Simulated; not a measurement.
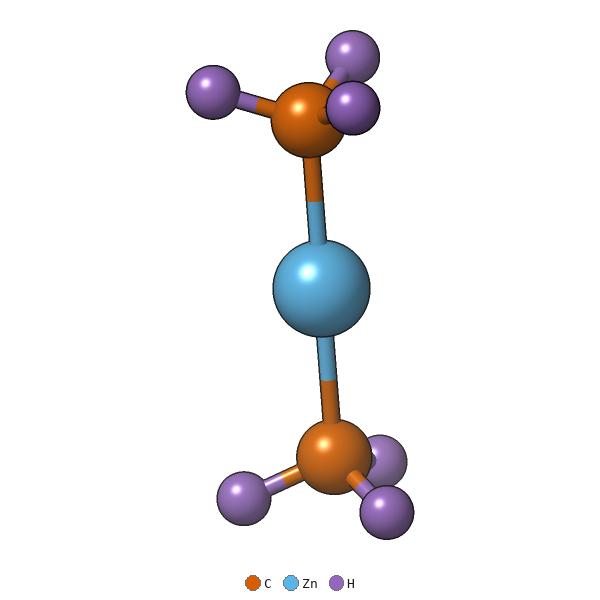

Computed geometry: PBE0-D4/def2-TZVP optimisation. No frequency run is at hand to confirm it as a minimum. Properties computed with RKS HSE06 (plane-wave form)-D4/def2-TZVPPD.

Computed properties:

The species is C₂H₆Zn.
- dispersion correction: −8.4 kJ/mol

Time and hardware: the run behind this (9 atoms in its input) took 2.7 s of wall time on one NVIDIA H100 GPU, with 2 threads (processor not recorded). The GPU was shared, and the program was a development build.
